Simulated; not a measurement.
# States layer by layer in Sc/Pb(100)

The density of states of Sc/Pb(100), projected onto the atoms of each layer (r²SCAN, 5 × 5 k-points in the plane). Symbols along the top name the layers, the dashed line is the Fermi level. The brightest or darkest 1 % of values share one colour.

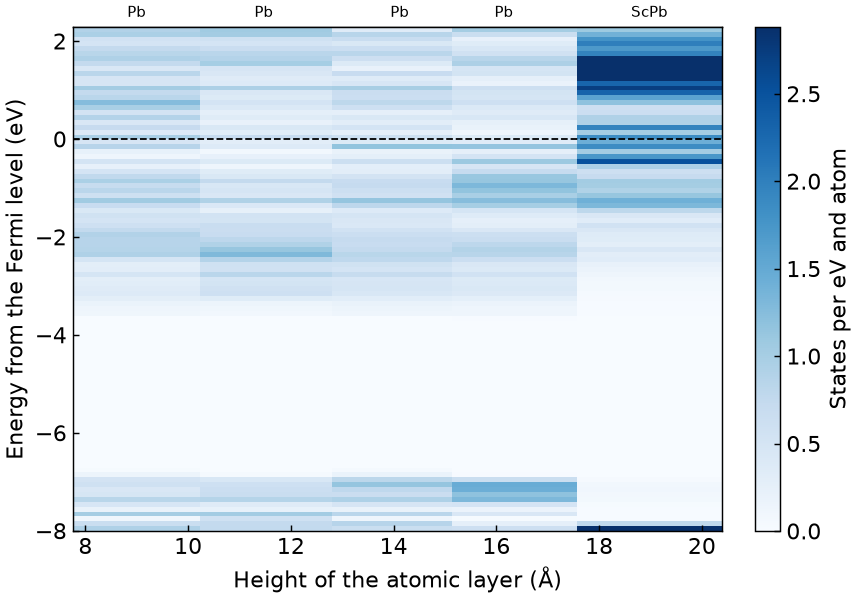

Within 1 eV of the Fermi level the ScPb layer at 19.0 Å has the most states, 1.30 per eV and atom, and the Pb layer at 11.5 Å the fewest, 0.38. There is one Sc atom to 24.5 Å² of surface. Sc sits on the upper face alone, on top of metal atoms; whether it would rather sit elsewhere isn't told here. The lower face is bare. Only some of the empty bands were computed, so the map stops below the last of them and may lack states near its top. Spin–orbit coupling is left out.

Measured cost: 23 min on 4 threads of Arm Neoverse V2, shared host (relaxation of atoms and DOS, r2SCAN, ScPb8, 18 atoms, k-mesh 5×5×1, cutoff 500 eV).
